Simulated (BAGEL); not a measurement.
**HF/6-311+G(d,p) (density fitting with qzvpp-jkfit) run of CH3ClSi (SMILES C[Si]Cl)**

Aim: the energy change on altering one bond length of CH3ClSi at HF/6-311+G** (density fitting with qzvpp-jkfit), from 2 runs. 

The results are computed with BAGEL 1.2.2.

3 further runs of the same task are left out: 2 that didn't finish, 1 set aside as unsound or not needed.

## (1) Starting point

The species is CH3ClSi (6 atoms), meant as a singlet with charge 0. SMILES: `C[Si]Cl`. Geometry: relaxed at PBE0-D4/def2-TZVP.

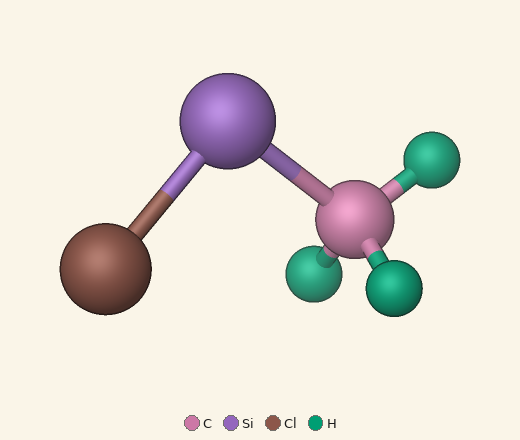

Viewed from a chosen angle; carbon pink, silicon purple, chlorine brown, hydrogen teal.

## (2) The energy at HF/6-311+G(d,p) (density fitting with qzvpp-jkfit)

Contents of calc.json:

```json
{ "bagel": [

{
  "title": "molecule",
  "basis": "6-311+gss.json",
  "df_basis": "qzvpp-jkfit",
  "angstrom": true,
  "geometry": [
    { "atom": "C", "xyz": [   -0.420900,    0.376200,   -0.177100 ] },
    { "atom": "Si", "xyz": [    0.228200,   -0.642100,    1.273100 ] },
    { "atom": "Cl", "xyz": [    1.857700,   -1.533900,    0.308500 ] },
    { "atom": "H", "xyz": [    0.353800,    1.065800,   -0.531400 ] },
    { "atom": "H", "xyz": [   -1.308700,    0.949900,    0.100100 ] },
    { "atom": "H", "xyz": [   -0.668100,   -0.280000,   -1.019400 ] }
  ]
},
{ "title": "hf" },
{ "title": "print", "file": "orbitals.molden", "orbitals": true }

]}
```

The basis set 6-311+G** is read from a file made from the Basis Set Exchange's data (not shown).

Command:

```bash
$ BAGEL_NUM_THREADS=1 BAGEL calc.json > calc.out
```

Log:

```text
* using 1 threads per process

  ===============================================================
  ===============================================================

  *** Geometry ***

  { "atom" : "C", "xyz" : [     -0.795386,      0.710915,     -0.334670 ] },
  { "atom" : "Si", "xyz" : [      0.431236,     -1.213393,      2.405810 ] },
  { "atom" : "Cl", "xyz" : [      3.510544,     -2.898651,      0.582981 ] },
  { "atom" : "H", "xyz" : [      0.668585,      2.014070,     -1.004200 ] },
  { "atom" : "H", "xyz" : [     -2.473085,      1.795051,      0.189162 ] },
  { "atom" : "H", "xyz" : [     -1.262526,     -0.529123,     -1.926387 ] },

  Number of auxiliary basis functions:      385

  Since a DF basis is specified, we compute 2- and 3-index integrals:
    o Being stored without compression. Storage requirement is 0.031 GB

  Number of basis functions:      100
  Number of electrons      :       40

    * METHOD: MOLECULE                             0.15

  *** RHF ***

  === Nuclear Repulsion ===
   128.1532333167

      * DIIS with orbital gradients will be used.

  === RHF iteration (6-311+gss.json) ===
      0       -787.87556896          0.02229234           0.06
      1       -788.03588441          0.01179679           0.06
      2       -788.07693079          0.00158667           0.06
      3       -788.07942419          0.00035420           0.06
      4       -788.07955329          0.00012506           0.06
      5       -788.07957484          0.00003501           0.06
      6       -788.07957632          0.00000894           0.06
      7       -788.07957641          0.00000291           0.06
      8       -788.07957642          0.00000097           0.06
      9       -788.07957642          0.00000035           0.06
     10       -788.07957642          0.00000010           0.06
     11       -788.07957642          0.00000003           0.06
     12       -788.07957642          0.00000001           0.06
     13       -788.07957642          0.00000000           0.06
    * SCF iteration converged.

    * Permanent dipole moment:
           (    0.676870,    -0.556487,     0.114095) a.u.

    * METHOD: HF                                   0.96

    * METHOD: PRINT                                0.02

  ===============================================================
```

Wall time 1.3 s (1 thread of Arm Neoverse V2, shared host); peak memory 0.11 GiB.

## (3) The distorted shape

Contents of input.json:

```json
{ "bagel" : [

{
  "title" : "molecule",
  "basis" : "6-311+gss.json",
  "df_basis" : "qzvpp-jkfit",
  "angstrom" : true,
  "geometry" : [
    { "atom" : "C", "xyz" : [    0.023029,    0.089331,   -0.315709 ] },
    { "atom" : "Si", "xyz" : [    0.672129,   -0.928969,    1.134491 ] },
    { "atom" : "Cl", "xyz" : [    2.301629,   -1.820769,    0.169891 ] },
    { "atom" : "H", "xyz" : [    0.797729,    0.778931,   -0.670009 ] },
    { "atom" : "H", "xyz" : [   -1.308700,    0.949900,    0.100100 ] },
    { "atom" : "H", "xyz" : [   -0.224171,   -0.566869,   -1.158009 ] }
  ]
},
{
  "title" : "hf"
},
{
  "title" : "print",
  "file" : "orbitals.molden",
  "orbitals" : true
}

]}
```

The basis set 6-311+G** is read from a file made from the Basis Set Exchange's data (not shown).

Command:

```bash
$ BAGEL_NUM_THREADS=1 BAGEL input.json > input.out
```

Log:

```text
* using 1 threads per process

  ===============================================================
  ===============================================================

  *** Geometry ***

  { "atom" : "C", "xyz" : [      0.043519,      0.168811,     -0.596604 ] },
  { "atom" : "Si", "xyz" : [      1.270140,     -1.755497,      2.143877 ] },
  { "atom" : "Cl", "xyz" : [      4.349448,     -3.440755,      0.321047 ] },
  { "atom" : "H", "xyz" : [      1.507489,      1.471966,     -1.266134 ] },
  { "atom" : "H", "xyz" : [     -2.473085,      1.795051,      0.189162 ] },
  { "atom" : "H", "xyz" : [     -0.423622,     -1.071227,     -2.188320 ] },

  Number of auxiliary basis functions:      385

  Since a DF basis is specified, we compute 2- and 3-index integrals:
    o Being stored without compression. Storage requirement is 0.031 GB

  Number of basis functions:      100
  Number of electrons      :       40

    * METHOD: MOLECULE                             0.14

  *** RHF ***

  === Nuclear Repulsion ===
   126.3849132460

      * DIIS with orbital gradients will be used.

  === RHF iteration (6-311+gss.json) ===
      0       -787.78435044          0.02178497           0.06
      1       -787.93664854          0.01338207           0.06
      2       -787.99279757          0.00178961           0.06
      3       -787.99571693          0.00048347           0.06
      4       -787.99589553          0.00013447           0.06
      5       -787.99592116          0.00003710           0.06
      6       -787.99592304          0.00001002           0.06
      7       -787.99592318          0.00000360           0.06
      8       -787.99592320          0.00000112           0.06
      9       -787.99592320          0.00000043           0.06
     10       -787.99592320          0.00000014           0.06
     11       -787.99592320          0.00000004           0.06
     12       -787.99592320          0.00000001           0.06
     13       -787.99592320          0.00000000           0.06
    * SCF iteration converged.

    * Permanent dipole moment:
           (    0.450112,    -0.394588,     0.142751) a.u.

    * METHOD: HF                                   0.94

    * METHOD: PRINT                                0.02

  ===============================================================
```

It took 1.3 s on 1 thread of Arm Neoverse V2, shared host; peak memory 0.11 GiB.

## (4) What came out

Level: HF/6-311+G** (density fitting with qzvpp-jkfit).

| quantity | value |
| --- | --- |
| first shape: total energy | -788.07958 Eh |
| first shape: dipole moment | 2.25 D |
| first shape: HOMO energy | -9.23 eV |
| first shape: LUMO energy | 0.35 eV |
| first shape: HOMO–LUMO gap | 9.58 eV |
| distorted shape: total energy | -787.99592 Eh |
| distorted shape: dipole moment | 1.56 D |
| distorted shape: HOMO energy | -9.40 eV |
| distorted shape: LUMO energy | 0.28 eV |
| distorted shape: HOMO–LUMO gap | 9.67 eV |
| energy change with the C1–H5 bond stretched from 1.093 to 1.639 Å | 2.276 eV |

**Reading.** One bond (distorted shape) is far stretched, which a spin-restricted single reference describes badly; a broken-symmetry solution may lie lower. With the C1–H5 bond stretched from 1.093 to 1.639 Å the energy rises by 2.28 eV (52 kcal/mol). The first shape isn't relaxed at this level, so the change isn't measured from a minimum. A restricted reference can't describe the breaking bond well at this length.
